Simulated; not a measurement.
**Si4Au: a trial structure relaxed**

Aim: relax a trial structure of Si4Au and see where it ends.

Program: an electronic-structure code. Level of theory: DFT PBE, scalar-relativistic, plane waves, PAW. These are calculated values, not measurements.

### 1 The structure to begin with

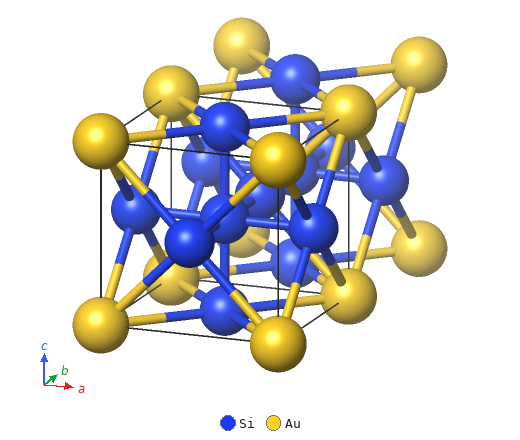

The starting structure, seen slightly off an axis (silicon blue, gold amber). 1×2×1 cells are drawn. Atoms on the faces are drawn again on the opposite ones.

Coordinates:

```xyz
5
Lattice="3.8562 0.0000 0.0000 0.0000 3.8562 0.0000 0.0000 0.0000 3.8562" Properties=species:S:1:pos:R:3 pbc="T T T"
Si    0.0000    1.9281    1.9281
Si    1.9281    0.0000    1.9281
Si    1.9281    1.9281    0.0000
Si    1.9281    1.9281    1.9281
Au    0.0000    0.0000    0.0000
```

The cell is invented: random cell by space group and Wyckoff sites (Pm-3m, No. 221). Its size is a rough estimate.

### 2 A first look at the guess

input.yaml reads:

```yaml
crystal:
  lattice:
    - [3.8561742, 0.0, 0.0]
    - [0.0, 3.8561742, 0.0]
    - [0.0, 0.0, 3.8561742]
  atoms:
    - { symbol: Si, position: [0.0, 0.5, 0.5] }
    - { symbol: Si, position: [0.5, 0.0, 0.5] }
    - { symbol: Si, position: [0.5, 0.5, 0.0] }
    - { symbol: Si, position: [0.5, 0.5, 0.5] }
    - { symbol: Au, position: [0.0, 0.0, 0.0] }
basis:
  ecutwfc: 420
kpoints:
  mp_grid: { grid: [4, 4, 4] }
hamiltonian:
  xc: pbe
scf:
  occupations: { method: gaussian, width: 0.1 }
  lower_state_search: "off"
output:
  forces: true
  stress: true
  eigenvalues: true
```

On the command line:

```
> dft run input.yaml --threads 1 --pin off --max-ram 2048MiB --backend cpu --events-out ev --progress --plain --runs-dir out
```

Standard output (excerpt; [...] marks lines left out):

```text
Warning: RAYON_NUM_THREADS=1 ignored (pool sized by the plan → 1); use --threads N
[...]
Pseudopotentials: kind: paw
Pseudopotential: Si, paw, valence charge 4, recommended cutoff 420 eV (normal), Si.paw
Pseudopotential: Au, paw, valence charge 19, recommended cutoff 420 eV (normal), Au.paw
Functional definition: PBE
[...]
Crystal: 5 atoms, lattice volume = 57.342 Å³
Basis set: ecut = 420 eV, 1141 PW (Γ), exchange–correlation on 54×54×54 points (8 copies of the dense FFT grid, shifted against one another)
Bands: 23, of which v1, the nominal top of the filled ones, is band 18 counted from 1 (17 counted from 0)
Symmetry: 48 space group operations
Space group: Pm-3m (ITA 221), of the structure as read, at distance tolerance 3.9e-5 Å
k-points: 10 of 64
[...]
SCF iter   1: F=—  HF=-15679.378112 eV  |F-HF|=—  |Δ(HF+E_count)|=         —  Δρ=8.97e-3  dr2=2.09e-2  ethr=1.77e-3  ⟨swp⟩=6.2  Hψ=1171  notcnv=0
[...]
SCF iter   7: F=-15679.376799 eV  HF=-15679.376799 eV  |F-HF|=5.56e-8  |Δ(HF+E_count)|=   2.19e-7  Δρ=9.47e-6  dr2=7.42e-8  ethr=2.86e-10  ⟨swp⟩=4.4  Hψ=930  notcnv=0
[...]
SCF converged after 7 iterations
Free energy (F): -15679.376799 eV
[...]
E sigma→0 (E₀):  -15679.371978 eV
Entropy (-TS):   -0.009641 eV (-1.928 meV/atom)
Fermi energy:    17.479133 eV
[...]
--- Forces (eV/Å), atoms counted from 1 ---
  atom   1  Si     0.00000000     0.00000000     0.00000000
  atom   2  Si    -0.00000000     0.00000000     0.00000000
  atom   3  Si    -0.00000000     0.00000000    -0.00000000
  atom   4  Si     0.00000000     0.00000000     0.00000000
  atom   5  Au    -0.00000000     0.00000000    -0.00000000
[...]
--- Stress (GPa, compression-positive) ---
      116.735782      -0.000000       0.000000
        0.000000     116.735782       0.000000
        0.000000       0.000000     116.735782
  P = ⅓ Tr σ = 116.7358 GPa (1167.358 kbar)
--- Band table (eV; the first three rows and the last of 10) ---
  k-point 0: bands = ["-89.4867", "-40.9121", "-40.9121", "-40.9121", "0.7989", "9.4984", "9.4984", "9.7895", "9.7895", "9.7895", "11.6331", "11.6331", "11.6331", "12.2951", "14.9257", "14.9257", "19.8915", "19.8915", "19.8915", "20.2533", "20.2533", "20.2533"]
[...]
```

Run time: 0.69 s. Hardware: 1 thread of Intel Xeon 6975P-C (Granite Rapids), shared host; peak memory 0.33 GiB.

The probe gives pressure 116.7 GPa, largest force 0.00 eV/Å, gap on this mesh none (metal). A guess like this is first relaxed loosely on the coarse mesh.

### 3 Rough relaxation on the coarse mesh

input.yaml: that of step 2 with these lines changed.

```diff
@@ -24 +24,6 @@
   eigenvalues: true
+relax:
+  adjacent_minimum: "off"
+  f_tol: 0.04
+  max_steps: 70
+  cell: { stress_tol: 0.4 }
```

On the command line:

```
> dft run input.yaml --threads 1 --pin off --max-ram 2048MiB --backend cpu --events-out ev --progress --plain --runs-dir out
```

Standard output:

```text
Warning: RAYON_NUM_THREADS=1 ignored (pool sized by the plan → 1); use --threads N
Engine: dft, x86_64-unknown-linux-gnu
Pseudopotentials: kind: paw
Pseudopotential: Si, paw, valence charge 4, recommended cutoff 420 eV (normal), Si.paw
Pseudopotential: Au, paw, valence charge 19, recommended cutoff 420 eV (normal), Au.paw
Functional definition: PBE
  parameter kappa = 0.804
  parameter beta = 0.06672455060314922
  exchange = pbe_x(kappa = kappa, mu = beta*pi^2/3)
  correlation = pbe_c(beta = beta)
Crystal: 5 atoms, lattice volume = 57.342 Å³
Basis set: ecut = 420 eV, 1141 PW (Γ), exchange–correlation on 54×54×54 points (8 copies of the dense FFT grid, shifted against one another)
Bands: 23, of which v1, the nominal top of the filled ones, is band 18 counted from 1 (17 counted from 0)
Symmetry: 48 space group operations
Space group: Pm-3m (ITA 221), of the structure as read, at distance tolerance 3.9e-5 Å
k-points: 10 of 64
Non-local potential: Si, projectors of the file, l = 0: 2, l = 1: 2, l = 2: 2
Non-local potential: Au, projectors of the file, l = 0: 3, l = 1: 2, l = 2: 2, l = 3: 1
PAW form: soft (Blöchl's): semilocal exchange-correlation on the pseudo side does not see the compensation charge
PAW one-centre angular grid: Si, 110 points (default); XC on 64 Gauss nodes
PAW one-centre angular grid: Au, 590 points (default); XC on 64 Gauss nodes
Initial density: superposition of atomic densities (neutral atoms: chi_scale 0, normalization atom), corrected by the library's trained network
Initial wavefunctions: pseudopotential atomic-orbital guess
Functional: x = pbe(κ = 0.804, μ = 0.2195149727645171), c = pbe(β = 0.06672455060314922)
SCF iter   1: F=—  HF=-15679.378112 eV  |F-HF|=—  |Δ(HF+E_count)|=         —  Δρ=8.97e-3  dr2=2.09e-2  ethr=1.77e-3  ⟨swp⟩=6.2  Hψ=1171  notcnv=0
preconditioner: auto → Resta (q_TF=auto, 2.513 Å⁻¹)  ε∞=7.9  [insulator: Δε(μ)=0.375 eV  Ē_g=9.695 eV  σ=0.100 eV  W_gap=0.67  n_scr=18 (ndim 8)  ℏωp=25.5 eV  f_vac=0.000  D(μ)=1.93/eV (n_scr^D=18)  ε∞_Penn≈7.9]
SCF iter   2: F=—  HF=-15679.377390 eV  |F-HF|=—  |Δ(HF+E_count)|=   7.22e-4  Δρ=5.08e-3  dr2=7.12e-3  ethr=5.96e-5  ⟨swp⟩=1.1  Hψ=311  notcnv=0
SCF iter   3: F=—  HF=-15679.376939 eV  |F-HF|=—  |Δ(HF+E_count)|=   4.51e-4  Δρ=5.01e-4  dr2=2.32e-4  ethr=2.04e-5  ⟨swp⟩=2.3  Hψ=339  notcnv=0
SCF iter   4: F=—  HF=-15679.376891 eV  |F-HF|=—  |Δ(HF+E_count)|=   4.77e-5  Δρ=2.18e-4  dr2=2.84e-5  ethr=6.62e-7  ⟨swp⟩=2.1  Hψ=328  notcnv=0
SCF iter   5: F=—  HF=-15679.376800 eV  |F-HF|=—  |Δ(HF+E_count)|=   9.09e-5  Δρ=1.04e-4  dr2=7.45e-6  ethr=8.11e-8  ⟨swp⟩=2.3  Hψ=367  notcnv=0
SCF iter   6: F=—  HF=-15679.376799 eV  |F-HF|=—  |Δ(HF+E_count)|=   1.04e-6  Δρ=4.34e-5  dr2=1.36e-6  ethr=2.13e-8  ⟨swp⟩=1.6  Hψ=270  notcnv=0
SCF iter   7: F=-15679.376799 eV  HF=-15679.376799 eV  |F-HF|=5.70e-8  |Δ(HF+E_count)|=   2.19e-7  Δρ=9.56e-6  dr2=7.59e-8  ethr=2.86e-10  ⟨swp⟩=7.6  Hψ=1094  notcnv=0
SCF 1 converged in 7 iterations: F = -15679.376799 eV  dr2 = 7.59e-8
relax step   1: F+E_penalty+E_count = -15679.37679911 eV  Δ(F+E_penalty+E_count) = +0.000e0 eV  max|allowed force component| = 5.075e-30 eV/Å  Δτ_max = 0.0000 Å  P = +116.736 GPa  Ω = 57.342 Å³  (7 SCF iters, dr2 threshold 1.00e-7 eV, accepted)
Crystal: 5 atoms, lattice volume = 66.143 Å³
Basis set: ecut = 420 eV, 1309 PW (Γ), exchange–correlation on 54×54×54 points (8 copies of the dense FFT grid, shifted against one another)
Initial density: handed on by an earlier stage of this run
Initial wavefunctions: those handed on with the density
SCF iter   1: F=—  HF=-15684.778198 eV  |F-HF|=—  |Δ(HF+E_count)|=         —  Δρ=3.65e-2  dr2=2.56e0  ethr=3.10e-3  ⟨swp⟩=6.8  Hψ=1122  notcnv=0
preconditioner: auto → Resta (q_TF=auto, 2.454 Å⁻¹)  ε∞=7.8  [insulator: Δε(μ)=0.753 eV  Ē_g=9.124 eV  σ=0.100 eV  W_gap=0.74  n_scr=18 (ndim 8)  ℏωp=23.7 eV  f_vac=0.000  D(μ)=4.72/eV (n_scr^D=56)  ε∞_Penn≈7.8]
SCF iter   2: F=—  HF=-15684.191948 eV  |F-HF|=—  |Δ(HF+E_count)|=   5.86e-1  Δρ=1.34e-2  dr2=2.50e-1  ethr=3.10e-3  ⟨swp⟩=2.1  Hψ=417  notcnv=0  defer=12
SCF iter   3: F=—  HF=-15684.114798 eV  |F-HF|=—  |Δ(HF+E_count)|=   7.71e-2  Δρ=4.71e-3  dr2=3.42e-2  ethr=7.13e-4  ⟨swp⟩=2.5  Hψ=402  notcnv=0  defer=11
SCF iter   4: F=—  HF=-15684.103937 eV  |F-HF|=—  |Δ(HF+E_count)|=   1.09e-2  Δρ=1.12e-3  dr2=6.61e-4  ethr=9.76e-5  ⟨swp⟩=2.5  Hψ=359  notcnv=0  defer=11
SCF iter   5: F=—  HF=-15684.103791 eV  |F-HF|=—  |Δ(HF+E_count)|=   1.45e-4  Δρ=2.47e-4  dr2=5.36e-5  ethr=1.89e-6  ⟨swp⟩=2.5  Hψ=389  notcnv=0  defer=11
SCF iter   6: F=—  HF=-15684.103585 eV  |F-HF|=—  |Δ(HF+E_count)|=   2.06e-4  Δρ=2.75e-5  dr2=5.84e-7  ethr=1.53e-7  ⟨swp⟩=2.1  Hψ=309  notcnv=0  defer=11
SCF iter   7: F=-15684.103585 eV  HF=-15684.103585 eV  |F-HF|=7.10e-8  |Δ(HF+E_count)|=   1.03e-8  Δρ=9.70e-6  dr2=1.00e-7  ethr=1.43e-9  ⟨swp⟩=9.4  Hψ=1056  notcnv=0
SCF 2 converged in 7 iterations: F = -15684.103585 eV  dr2 = 1.00e-7
relax step   2: F+E_penalty+E_count = -15684.10358523 eV  Δ(F+E_penalty+E_count) = -4.727e0 eV  max|allowed force component| = 3.648e-31 eV/Å  Δτ_max = 0.0000 Å  P = +60.945 GPa  Ω = 66.143 Å³  energy of the carried Pulay correction = -3.365e-3 eV  (7 SCF iters, dr2 threshold 5.00e-7 eV, accepted)
Crystal: 5 atoms, lattice volume = 75.802 Å³
Basis set: ecut = 420 eV, 1503 PW (Γ), exchange–correlation on 54×54×54 points (8 copies of the dense FFT grid, shifted against one another)
SCF iter   1: F=—  HF=-15687.217949 eV  |F-HF|=—  |Δ(HF+E_count)|=         —  Δρ=3.00e-2  dr2=2.08e0  ethr=3.10e-3  ⟨swp⟩=6.8  Hψ=1082  notcnv=0
preconditioner: auto → Kerker (q_TF=auto, 2.399 Å⁻¹)  [metal: Δε(μ)=0.091 eV  Ē_g=8.245 eV  σ=0.100 eV  W_gap=0.42  n_scr=18 (ndim 8)  ℏωp=22.2 eV  f_vac=0.000  D(μ)=3.38/eV (n_scr^D=26)]
SCF iter   2: F=—  HF=-15686.796696 eV  |F-HF|=—  |Δ(HF+E_count)|=   4.21e-1  Δρ=1.29e-2  dr2=4.20e-1  ethr=3.10e-3  ⟨swp⟩=2.1  Hψ=371  notcnv=0  defer=8
SCF iter   3: F=—  HF=-15686.693606 eV  |F-HF|=—  |Δ(HF+E_count)|=   1.03e-1  Δρ=3.49e-3  dr2=1.75e-2  ethr=1.20e-3  ⟨swp⟩=2.2  Hψ=331  notcnv=0  defer=10
SCF iter   4: F=—  HF=-15686.690121 eV  |F-HF|=—  |Δ(HF+E_count)|=   3.48e-3  Δρ=9.22e-4  dr2=7.98e-4  ethr=5.01e-5  ⟨swp⟩=2.3  Hψ=422  notcnv=0  defer=9
SCF iter   5: F=—  HF=-15686.689989 eV  |F-HF|=—  |Δ(HF+E_count)|=   1.32e-4  Δρ=1.46e-4  dr2=1.38e-5  ethr=2.28e-6  ⟨swp⟩=2.4  Hψ=334  notcnv=0  defer=9
SCF iter   6: F=—  HF=-15686.689790 eV  |F-HF|=—  |Δ(HF+E_count)|=   1.99e-4  Δρ=3.10e-5  dr2=8.12e-7  ethr=3.93e-8  ⟨swp⟩=2.2  Hψ=359  notcnv=0  defer=9
SCF iter   7: F=-15686.689790 eV  HF=-15686.689790 eV  |F-HF|=1.18e-8  |Δ(HF+E_count)|=  4.86e-10  Δρ=7.35e-6  dr2=4.90e-8  ethr=1.43e-9  ⟨swp⟩=8.8  Hψ=1057  notcnv=0
SCF 3 converged in 7 iterations: F = -15686.689790 eV  dr2 = 4.90e-8
relax step   3: F+E_penalty+E_count = -15686.68979008 eV  Δ(F+E_penalty+E_count) = -2.586e0 eV  max|allowed force component| = 1.394e-30 eV/Å  Δτ_max = 0.0000 Å  P = +28.810 GPa  Ω = 75.802 Å³  energy of the carried Pulay correction = -6.551e-3 eV  (7 SCF iters, dr2 threshold 5.00e-7 eV, accepted)
[... 11 lines left out ...]
relax step   4: F+E_penalty+E_count = -15687.86152826 eV  Δ(F+E_penalty+E_count) = -1.172e0 eV  max|allowed force component| = 3.620e-31 eV/Å  Δτ_max = 0.0000 Å  P = +9.199 GPa  Ω = 86.359 Å³  energy of the carried Pulay correction = -9.553e-3 eV  (7 SCF iters, dr2 threshold 5.00e-7 eV, accepted)
[... 12 lines left out ...]
relax step   5: F+E_penalty+E_count = -15688.10555377 eV  Δ(F+E_penalty+E_count) = -2.440e-1 eV  max|allowed force component| = 4.725e-31 eV/Å  Δτ_max = 0.0000 Å  P = +0.253 GPa  Ω = 94.886 Å³  energy of the carried Pulay correction = -1.168e-2 eV  (7 SCF iters, dr2 threshold 5.00e-7 eV, accepted)
[... 11 lines left out ...]
relax step   6: F+E_penalty+E_count = -15688.27749330 eV  Δ(F+E_penalty+E_count) = -1.719e-1 eV  max|allowed force component| = 3.616e-31 eV/Å  Δτ_max = 0.0000 Å  P = +2.719 GPa  Ω = 94.886 Å³  stress off target by 2.72e0 GPa  SCF on the basis re-selected at this cell (its energy is not comparable with the rows above)  (6 SCF iters)
[... 12 lines left out ...]
relax step   7: F+E_penalty+E_count = -15688.30589740 eV  Δ(F+E_penalty+E_count) = -2.840e-2 eV  max|allowed force component| = 3.451e-31 eV/Å  Δτ_max = 0.0000 Å  P = -0.042 GPa  Ω = 98.451 Å³  energy of the carried Pulay correction = -7.595e-4 eV  (6 SCF iters, dr2 threshold 5.00e-7 eV, accepted)
iter 1 solved again at ethr=3.77e-7 eV; its pass at ethr=3.10e-3 eV (dr2=1.32e-4 eV) is discarded
SCF iter   1: F=—  HF=-15688.306331 eV  |F-HF|=—  |Δ(HF+E_count)|=         —  Δρ=1.59e-4  dr2=7.98e-7  ethr=3.77e-7  ⟨swp⟩=3.1  Hψ=1693  notcnv=0
preconditioner: auto → Resta (q_TF=auto, 2.296 Å⁻¹)  ε∞=9.7  [insulator: Δε(μ)=0.134 eV  Ē_g=6.601 eV  σ=0.100 eV  W_gap=0.65  n_scr=18 (ndim 8)  ℏωp=19.4 eV  f_vac=0.000  D(μ)=2.41/eV (n_scr^D=18)  ε∞_Penn≈9.7]
SCF iter   2: F=—  HF=-15688.306523 eV  |F-HF|=—  |Δ(HF+E_count)|=   1.92e-4  Δρ=8.03e-5  dr2=2.09e-7  ethr=2.28e-9  ⟨swp⟩=2.1  Hψ=371  notcnv=0
SCF iter   3: F=—  HF=-15688.306562 eV  |F-HF|=—  |Δ(HF+E_count)|=   3.93e-5  Δρ=6.98e-6  dr2=1.50e-8  ethr=5.97e-10  ⟨swp⟩=2.4  Hψ=359  notcnv=0
SCF iter   4: F=-15688.306562 eV  HF=-15688.306562 eV  |F-HF|=2.02e-10  |Δ(HF+E_count)|=   2.32e-7  Δρ=1.15e-6  dr2=1.84e-9  ethr=9.14e-12  ⟨swp⟩=5.2  Hψ=889  notcnv=0
SCF 8 converged in 4 iterations: F = -15688.306562 eV  dr2 = 1.84e-9
relax step   8: F+E_penalty+E_count = -15688.30656245 eV  Δ(F+E_penalty+E_count) = -6.651e-4 eV  max|allowed force component| = 1.026e-30 eV/Å  Δτ_max = 0.0000 Å  P = -0.047 GPa  Ω = 98.451 Å³  stress off target by 4.74e-2 GPa  SCF on the basis re-selected at this cell (its energy is not comparable with the rows above)  (4 SCF iters)
basis re-selected at this cell: Δ(F+E_penalty+E_count) = -6.651e-4 eV, ΔP = -0.005 GPa vs the last step (what re-selecting the basis moved, of the pressure what is left beyond the Pulay correction that the steps carried, after the strain that the cell walked since its last selection, with what the two solves' SCF thresholds leave and, on support functions, any second-order correction that the steps lacked; it is no measure of the basis error at this ecutwfc). This SCF's stress stands 4.74e-2 GPa from its target on what of the cell is left free (relax.cell.stress_tol is 4.00e-1 GPa) and its largest allowed force component is 1.03e-30 eV/Å (relax.f_tol is 4.00e-2 eV/Å): within both
SCF converged after 4 iterations
Free energy (F): -15688.306562 eV
Harris-Foulkes:  -15688.306562 eV  (|F-HF|=2.02e-10)
Internal energy: -15688.294505 eV  (E = F + TS)
E sigma→0 (E₀):  -15688.300534 eV
Entropy (-TS):   -0.012058 eV (-2.412 meV/atom)
Fermi energy:    8.550886 eV
--- Per-component energies (eV) ---
  E_band       = -365.237257
  E_kinetic    = 760.399259
  E_local      = -3202.413450  (includes V_loc(G=0)·N_el)
  E_nonlocal   = 178.535272
  E_hartree    = 1363.602626
  E_xc         = -447.087430
  E_vxc        = -459.446357  (∫ρ·V_xc dr)
  E_paw        = -11755.309712  (= ΣΔE_a)
  E_vpaw       = -369.518167  (= ΣTr[D̂ρ^β])
  E_aug_tail   = 0.001499  (compensation charges beyond the density's cutoff)
  E_ewald      = -2586.022569
  E_smearing   = -0.012058  (= −TS)
  E_closure    = 0.000000  (closes the sum)
  Σ components = -15688.306562   (vs F -15688.306562, Δ=0.00e0)
--- Forces (eV/Å), atoms counted from 1 ---
  atom   1  Si     0.00000000     0.00000000    -0.00000000
  atom   2  Si    -0.00000000    -0.00000000     0.00000000
  atom   3  Si    -0.00000000     0.00000000    -0.00000000
  atom   4  Si    -0.00000000     0.00000000     0.00000000
  atom   5  Au    -0.00000000    -0.00000000     0.00000000
  max |Σ_I F_I| component: 1.31e-30 eV/Å
--- Stress (GPa, compression-positive) ---
       -0.047382       0.000000      -0.000000
        0.000000      -0.047382       0.000000
       -0.000000       0.000000      -0.047382
  P = ⅓ Tr σ = -0.0474 GPa (-0.474 kbar)
--- Band table (eV; the first three rows and the last of 10) ---
  k-point 0: bands = ["-96.3227", "-47.7468", "-47.7468", "-47.7468", "-3.7484", "2.6971", "2.6971", "3.4620", "3.4620", "3.4620", "4.7103", "5.1855", "5.1855", "5.1855", "5.6503", "5.6503", "10.2243", "10.2243", "10.2243", "10.3767", "10.3767", "10.3767", "11.6876"]
  k-point 1: bands = ["-96.3227", "-47.7469", "-47.7468", "-47.7468", "-3.4453", "0.7354", "2.9281", "3.5178", "3.5178", "4.2417", "5.2030", "5.2479", "5.3240", "5.3240", "5.5149", "7.1353", "8.3867", "8.7278", "8.7278", "10.0899", "10.7497", "10.7497", "12.8225"]
  k-point 2: bands = ["-96.3227", "-47.7469", "-47.7468", "-47.7468", "-2.9991", "-0.4625", "3.2642", "3.5641", "3.5641", "4.7439", "5.2206", "5.2859", "5.3645", "5.5980", "5.5980", "6.5110", "7.6566", "7.6566", "9.8951", "11.3018", "11.3018", "11.3418", "11.3836"]
  k-point 9: bands = ["-96.3227", "-47.7469", "-47.7469", "-47.7469", "-1.2901", "0.3349", "0.3349", "0.3349", "5.0486", "5.0486", "5.0486", "5.4106", "5.4106", "5.5831", "5.5831", "5.5831", "6.3597", "10.4395", "10.4395", "12.7114", "12.7114", "12.7114", "13.2972"]
--- Relaxed structure (6 steps of the walk, 6 accepted, 2 SCFs on fresh bases) ---
  F+E_penalty+E_count = -15688.30656245 eV   max|allowed force component| = 1.026e-30 eV/Å   (the final SCF, on the basis selected at the relaxed cell)
  cell:  # Å, volume = 98.4511 Å³
    - [4.617499148729732, 6.805203242296407e-33, -1.282927060844254e-49]
    - [-2.4392604907623234e-33, 4.617499148729732, 2.5679065925163143e-34]
    - [3.0814879110195774e-33, 7.703719777548943e-34, 4.617499148729732]
  atoms:
    - { symbol: Si, position: [5.670731777859087e-36, 0.5, 0.5] }
    - { symbol: Si, position: [0.5, -1.5607518654798718e-37, 0.5] }
    - { symbol: Si, position: [0.5, 0.5, 2.0810024872855412e-37] }
    - { symbol: Si, position: [0.5, 0.5, 0.5] }
    - { symbol: Au, position: [1.7688521142033517e-36, -3.797829539298086e-36, -3.1215037309223395e-37] }
```

It took 6.5 s on 1 thread of Intel Xeon 6975P-C (Granite Rapids), shared host; peak memory 0.39 GiB.

The steps of the relaxation:

| step | energy from step 1 (eV/cell) | largest force component (eV/Å) | pressure (GPa) | volume (Å³) |
| --- | --- | --- | --- | --- |
| 1 | 0.0000 | 0.0000 | 116.74 | 57.34 |
| 2 | -4.7268 | 0.0000 | 60.95 | 66.14 |
| 3 | -7.3130 | 0.0000 | 28.81 | 75.80 |
| 4 | -8.4847 | 0.0000 | 9.20 | 86.36 |
| 5 | -8.7288 | 0.0000 | 0.25 | 94.89 |
| 6 | -8.9007 | 0.0000 | 2.72 | 94.89 |
| 7 | -8.9291 | 0.0000 | -0.04 | 98.45 |
| 8 | -8.9298 | 0.0000 | -0.05 | 98.45 |

Step 1 is the start. Steps 6, 8 each repeat the geometry before them on a plane-wave basis chosen anew, so the energy can jump there without any move.

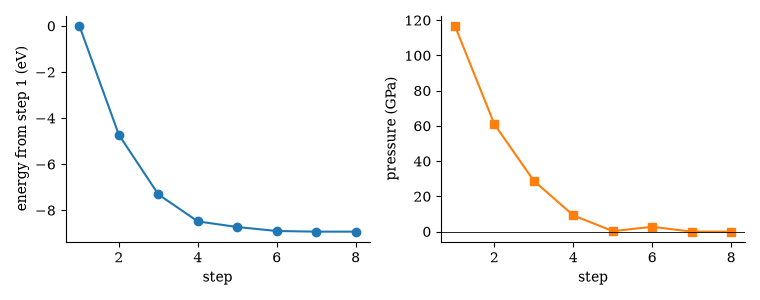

Energy and pressure along the relaxation.

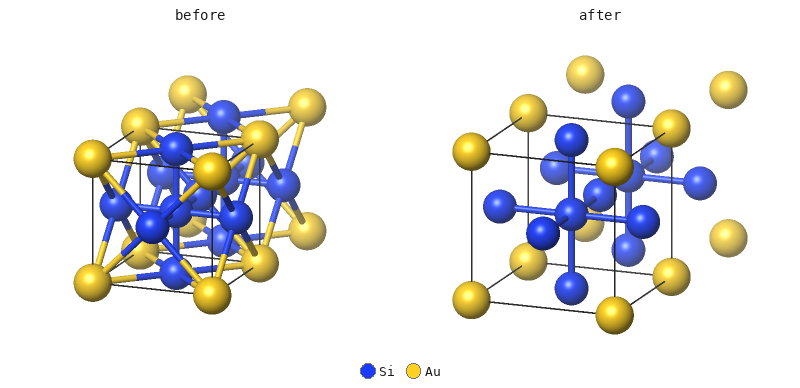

Before and after, at one scale.

|  | before | after | change |
| --- | --- | --- | --- |
| a (Å) | 3.856 | 4.617 | +19.7 % |
| b (Å) | 3.856 | 4.617 | +19.7 % |
| c (Å) | 3.856 | 4.617 | +19.7 % |
| volume (Å³/atom) | 11.47 | 19.69 | +71.7 % |
| shortest distance (Å) | 1.928 | 2.309 | +19.7 % |
| space group (0.01 Å) | Pm-3m | Pm-3m | same |

Forces and stress were held to the start's 48 operations: a distortion of lower symmetry was not tested.

(Part 1 of 2 ends here.)
